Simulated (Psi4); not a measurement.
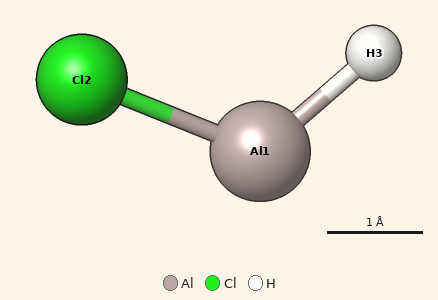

Fig. 1: The structure as given in the input (ball-and-stick view, seen at a tilt; atoms are numbered from 1 in the order of the input). Sticks mark near contacts.

# AlHCl: geometry relaxation (part 1 of 3)

The run: geometry relaxation of AlHCl, multiplicity 2. Method and program: r2SCAN/def2-SVP, UKS, dispersion D4 (Psi4 1.11).

## Input (run.py)
```python
import psi4

psi4.set_memory(1600000000)
psi4.set_num_threads(1)
psi4.set_output_file('alclh.out', False)

molecule = psi4.geometry("""
0 2
Al     2.06887216    -1.15726828     1.02631026
Cl     3.37013757    -4.20105015    -1.17711040
H      3.59255834    -0.59337400     3.53284299
units au
symmetry c1
""")

options = {'reference': 'uks', 'geom_maxiter': 50}
psi4.set_options(options)

result, w = psi4.optimize("r2scan-d4/def2-SVP", return_wfn=True)
print(f'r2scan-d4/def2-SVP energy: {result:.10f} Eh')
print(molecule.to_string(dtype='xyz', units='Angstrom'))
```

Run as:
```bash
python run.py
```

## The program's output
```
Psi4 1.11 release

gradient() will perform analytic gradient computation.

   => Loading Basis Set <=

    Name: DEF2-SVP
    Role: ORBITAL
    Keyword: BASIS

   => R2SCAN-D4(BJ,EEQ)ATM: Empirical Dispersion <=

        a1 =       0.515592
        a2 =       5.773429
       alp =      16.000000
        s6 =       1.000000
        s8 =       0.601875
        s9 =       1.000000
        ga =       3.000000
        gc =       2.000000
        wf =       6.000000

         ---------------------------------------------------------
                                   SCF
                              UKS Reference
                        1 Threads,   1525 MiB Core
         ---------------------------------------------------------

  ==> Geometry <==

    Molecular point group: c1
    Full point group: Cs

    Geometry (in Bohr), charge = 0, multiplicity = 2:

       Center              X                  Y                   Z               Mass
    ------------   -----------------  -----------------  -----------------  -----------------
         AL           1.705307415434     1.370790923430    -0.000000000000    26.981538530000
         CL          -1.344626393734    -1.180848961823     0.000000000000    34.968852682000
         H            1.000396405679     4.273445420442     0.000000000000     1.007825032230

  Running in c1 symmetry.

  Rotational constants: A =      8.91656  B =      0.23718  C =      0.23104 [cm^-1]
  Rotational constants: A = 267311.63547  B =   7110.54455  C =   6926.30346 [MHz]
  Nuclear repulsion =   62.791330692405971

  Charge       = 0
  Multiplicity = 2
  Electrons    = 31
  Nalpha       = 16
  Nbeta        = 15

  ==> Algorithm <==

  SCF Algorithm Type is DF.
  DIIS enabled.
  MOM disabled.
  Fractional occupation disabled.
  Guess Type is SAD.
  Energy threshold   = 1.00e-08
  Density threshold  = 1.00e-08
  Integral threshold = 1.00e-12

  ==> Primary Basis <==

  Basis Set: DEF2-SVP
    Blend: DEF2-SVP
    Number of shells: 19
    Number of basis functions: 41
    Number of Cartesian functions: 43
    Spherical Harmonics?: true
    Max angular momentum: 2

  ==> DFT Potential <==

   => LibXC <=

    Version 7.1.2

   => Composite Functional: R2SCAN-D4BJEEQATM <=

    r2SCAN Meta-GGA XC Functional  (0.1021/acs.jpclett.0c02405)

    Deriv               =              1
    GGA                 =           TRUE
    Meta                =           TRUE

    Exchange Hybrid     =          FALSE
    MP2 Hybrid          =          FALSE

   => Exchange Functionals <=

    1.0000   XC_MGGA_X_R2SCAN

   => Correlation Functionals <=

    1.0000   XC_MGGA_C_R2SCAN

   => LibXC Density Thresholds  <==

    XC_MGGA_C_R2SCAN:  1.00E-15
    XC_MGGA_X_R2SCAN:  1.00E-11

   => Molecular Quadrature <=

    Radial Scheme          =       TREUTLER
    Pruning Scheme         =           NONE
    Nuclear Scheme         =       TREUTLER

    Blocking Scheme        =         OCTREE
    BS radius alpha        =              1
    Pruning alpha          =              1
    Radial Points          =             75
    Spherical Points       =            302
    Total Points           =          64852
    Total Blocks           =            556
    Max Points             =            256
    Max Functions          =             40
    Weights Tolerance      =       1.00E-15

   => Loading Basis Set <=

    Name: (DEF2-SVP AUX)
    Role: JKFIT
    Keyword: DF_BASIS_SCF

  ==> Integral Setup <==

  DFHelper Memory: AOs need 0.004 GiB; user supplied 0.957 GiB.
  SCF_SUBTYPE=INCORE selected. In-core MEM_DF algorithm will be used.
  Using in-core AOs.

  ==> MemDFJK: Density-Fitted J/K Matrices <==

    J tasked:                   Yes
    K tasked:                    No
    wK tasked:                   No
    Memory [MiB]:               979
    Algorithm:                 Core
    Schwarz Cutoff:           1E-12
    Mask sparsity (%):       0.7139
    Fitting Condition:        1E-10

   => Auxiliary Basis Set <=

  Basis Set: (DEF2-SVP AUX)
    Blend: DEF2-UNIVERSAL-JKFIT
    Number of shells: 82
    Number of basis functions: 274
    Number of Cartesian functions: 330
    Spherical Harmonics?: true
    Max angular momentum: 4

  Cached 100.0% of DFT collocation blocks in 0.161 [GiB].

  Minimum eigenvalue in the overlap matrix is 3.7100999867E-02.
  Reciprocal condition number of the overlap matrix is 1.1225933471E-02.
    Using symmetric orthogonalization.

  ==> Pre-Iterations <==

  SCF Guess: Superposition of Atomic Densities via on-the-fly atomic UHF (no occupation information).

   -------------------------
    Irrep   Nso     Nmo
   -------------------------
     A         41      41
   -------------------------
    Total      41      41
   -------------------------

  ==> Iterations <==

                           Total Energy        Delta E     RMS |[F,P]|

   @DF-UKS iter SAD:  -702.68998927503014   -7.02690e+02   0.00000e+00
   @DF-UKS iter   1:  -702.93160901653687   -2.41620e-01   5.83003e-03 DIIS/ADIIS
   @DF-UKS iter   2:  -702.94346434439035   -1.18553e-02   4.90065e-03 DIIS/ADIIS
   @DF-UKS iter   3:  -702.96571226857873   -2.22479e-02   1.13923e-03 DIIS/ADIIS
   @DF-UKS iter   4:  -702.96729656192372   -1.58429e-03   2.17150e-04 DIIS/ADIIS
   @DF-UKS iter   5:  -702.96735128170906   -5.47198e-05   4.04764e-05 DIIS
   @DF-UKS iter   6:  -702.96735401834133   -2.73663e-06   1.16725e-05 DIIS
   @DF-UKS iter   7:  -702.96735429087971   -2.72538e-07   4.14457e-06 DIIS
   @DF-UKS iter   8:  -702.96735434438119   -5.35015e-08   1.04740e-06 DIIS
   @DF-UKS iter   9:  -702.96735434714958   -2.76839e-09   4.14993e-07 DIIS
   @DF-UKS iter  10:  -702.96735434739071   -2.41130e-10   5.77967e-08 DIIS
   @DF-UKS iter  11:  -702.96735434739605   -5.34328e-12   8.39687e-09 DIIS
  Energy and wave function converged.

  ==> Post-Iterations <==

   Electrons on quadrature grid:
      Nalpha   =   15.9999989031 ; deviation = -1.097e-06
      Nbeta    =   14.9999993736 ; deviation = -6.264e-07
      Ntotal   =   30.9999982768 ; deviation = -1.723e-06

   @Spin Contamination Metric:   3.299596005E-03
   @S^2 Expected:                7.500000000E-01
   @S^2 Observed:                7.532995960E-01
   @S   Expected:                5.000000000E-01
   @S   Observed:                5.000000000E-01

    Orbital Energies [Eh]
    ---------------------

    Alpha Occupied:

       1A   -101.156430     2A    -55.791526     3A     -9.357048
       4A     -7.103877     5A     -7.100102     6A     -7.099266
       7A     -4.106170     8A     -2.650240     9A     -2.646334
      10A     -2.642884    11A     -0.769123    12A     -0.401408
      13A     -0.330327    14A     -0.307526    15A     -0.302401
      16A     -0.193782

    Alpha Virtual:

      17A     -0.092703    18A      0.006582    19A      0.060486
      20A      0.092514    21A      0.261341    22A      0.280864
      23A      0.293090    24A      0.355685    25A      0.366762
      26A      0.370038    27A      0.453949    28A      0.471545
      29A      0.617483    30A      0.702609    31A      0.757201
      32A      0.769110    33A      0.807832    34A      0.823400
      35A      0.921316    36A      0.968860    37A      0.982031
      38A      1.326496    39A      1.520794    40A      1.554140
      41A      2.039709

    Beta Occupied:

       1A   -101.155711     2A    -55.789144     3A     -9.356639
       4A     -7.102667     5A     -7.099833     6A     -7.098372
       7A     -4.103626     8A     -2.647546     9A     -2.641906
      10A     -2.638808    11A     -0.765836    12A     -0.389050
      13A     -0.317931    14A     -0.306068    15A     -0.294394

    Beta Virtual:

      16A     -0.108763    17A     -0.060692    18A      0.029123
      19A      0.092253    20A      0.117376    21A      0.283760
      22A      0.314842    23A      0.315505    24A      0.380782
      25A      0.406038    26A      0.427601    27A      0.482496
      28A      0.510046    29A      0.628014    30A      0.724438
      31A      0.761184    32A      0.776599    33A      0.812641
      34A      0.838931    35A      0.930521    36A      0.974317
      37A      0.998741    38A      1.337090    39A      1.552828
      40A      1.587366    41A      2.076942

    Final Occupation by Irrep:
              A
    DOCC [    15 ]
    SOCC [     1 ]
    NA   [    16 ]
    NB   [    15 ]

  @DF-UKS Final Energy:  -702.96735434739605

   => Energetics <=

    Nuclear Repulsion Energy =             62.7913306924059711
    One-Electron Energy =               -1097.8675587581346917
    Two-Electron Energy =                 379.3315412306880603
    DFT Exchange-Correlation Energy =     -47.2223144211887416
    Empirical Dispersion Energy =          -0.0003530911669032
    VV10 Nonlocal Energy =                  0.0000000000000000
    Total Energy =                       -702.9673543473960535

  UHF NO Occupations:
  HONO-2 :   14  A 1.9997384
  HONO-1 :   15  A 1.9987324
  HONO-0 :   16  A 1.0000000
  LUNO+0 :   17  A 0.0012676
  LUNO+1 :   18  A 0.0002616
  LUNO+2 :   19  A 0.0001012
  LUNO+3 :   20  A 0.0000111

Computation Completed

Properties will be evaluated at   0.000000,   0.000000,   0.000000 [a0]

Properties computed using the SCF density matrix

 Multipole Moments:

 ------------------------------------------------------------------------------------
     Multipole            Electronic (a.u.)      Nuclear  (a.u.)        Total (a.u.)
 ------------------------------------------------------------------------------------

 L = 1.  Multiply by 2.5417464519 to convert [e a0] to [Debye]
 Dipole X            :          0.2022413            0.3107441            0.5129854
 Dipole Y            :         -1.7920444            2.0192951            0.2272507
 Dipole Z            :         -0.0000000            0.0000000           -0.0000000
 Magnitude           :                                                    0.5610677

 ------------------------------------------------------------------------------------

	total time  =          7 seconds =       0.12 minutes

         ------------------------------------------------------------
                                   SCF GRAD
         ------------------------------------------------------------

  ==> Geometry <==

    Molecular point group: c1
    Full point group: Cs

    Geometry (in Bohr), charge = 0, multiplicity = 2:

       Center              X                  Y                   Z               Mass
    ------------   -----------------  -----------------  -----------------  -----------------
         AL           1.705307415434     1.370790923430    -0.000000000000    26.981538530000
         CL          -1.344626393734    -1.180848961823     0.000000000000    34.968852682000
         H            1.000396405679     4.273445420442     0.000000000000     1.007825032230

  Nuclear repulsion =   62.791330692405971

  ==> Basis Set <==

  Basis Set: DEF2-SVP
    Blend: DEF2-SVP
    Number of shells: 19
    Number of basis functions: 41
    Number of Cartesian functions: 43
    Spherical Harmonics?: true
    Max angular momentum: 2

  ==> DFJKGrad: Density-Fitted SCF Gradients <==

    Gradient:                    1
    J tasked:                  Yes
    K tasked:                   No
    wK tasked:                  No
    Integrals threads:           1
    Memory [MiB]:             1144
    Schwarz Cutoff:          1E-12
    Fitting Condition:       1E-10

   => Auxiliary Basis Set <=

  Basis Set: (DEF2-SVP AUX)
    Blend: DEF2-UNIVERSAL-JKFIT
    Number of shells: 82
    Number of basis functions: 274
    Number of Cartesian functions: 330
    Spherical Harmonics?: true
    Max angular momentum: 4

   => Molecular Quadrature <=

    Radial Scheme          =       TREUTLER
    Pruning Scheme         =           NONE
    Nuclear Scheme         =       TREUTLER

    Blocking Scheme        =         OCTREE
    BS radius alpha        =              1
    Pruning alpha          =              1
    Radial Points          =             75
    Spherical Points       =            302
    Total Points           =          64852
    Total Blocks           =            556
    Max Points             =            256
    Max Functions          =             40
    Weights Tolerance      =       1.00E-15

  -Total Gradient:
     Atom            X                  Y                   Z
    ------   -----------------  -----------------  -----------------
       1       -0.005755220807     0.002478207116    -0.000000000000
       2        0.004886695199     0.004209456127     0.000000000000
       3        0.001458544523    -0.006302381934     0.000000000000

	total time  =          1 seconds =       0.02 minutes

    			-----------------------------------------

    			 OPTKING 3.0: for geometry optimizations

    			        with contributions from

    			-----------------------------------------

	                            ===> Fragment 1 <==

	 Z (Atomic Numbers)          Masses                          Geom
	      13.000000            26.981539          1.70530742  1.37079092 -0.00000000
	      17.000000            34.968853         -1.34462639 -1.18084896  0.00000000
	       1.000000             1.007825          1.00039641  4.27344542  0.00000000

	 - Coordinate -           - BOHR/RAD -       - ANG/DEG -
	 R(1,2)           =         3.976552           2.104300
	 R(1,3)           =         2.987022           1.580664
	 B(2,1,3)         =         2.029234         116.266516

	        --- Internal Coordinate Step in ANG or DEG, aJ/ANG or AJ/DEG ---
	-------------------------------------------------------------------------------
	           Coordinate      Previous         Force          Change          New
	           ----------      --------        ------          ------        ------
	               R(1,2)       2.10430        0.05107        0.01313       2.11743
	               R(1,3)       1.58066        0.05413        0.02518       1.60584
	             B(2,1,3)     116.26652        0.00005        0.25703     116.52355
	-------------------------------------------------------------------------------

	                                 ==> Convergence Check <==

	Measures of convergence in internal coordinates in au.

	Criteria marked as inactive (o), active & met (*), and active & unmet ( ).

	----------------------------------------------------------------------------------------------~
	   Step    Total Energy     Delta E     Max Force     RMS Force      Max Disp      RMS Disp   ~
	----------------------------------------------------------------------------------------------~
	  Convergence Criteria     1.00e-06 *    3.00e-04 *             o    1.20e-03 *             o~
	----------------------------------------------------------------------------------------------~
	     1    -702.96735435   -7.03e+02      6.57e-03      5.23e-03 o    4.76e-02      3.11e-02 o  ~
	----------------------------------------------------------------------------------------------

Next Geometry in Ang
	Fragment 1 (Ang)

	   Al   0.9054139445   0.7195048526  -0.0000000000
	   Cl  -0.7185603052  -0.6392451418   0.0000000000
	    H   0.5333975172   2.2816631742   0.0000000000

    Structure for next step:
    Molecular point group: c1
    Full point group: Cs

    Geometry (in Bohr), charge = 0, multiplicity = 2:
```

Time and hardware: the Psi4 run behind this (3 atoms in its input) took 24 s of wall time on one thread of Intel Xeon Platinum 8259CL (Skylake/Cascade Lake). The host was shared with other jobs, which can slow a run.
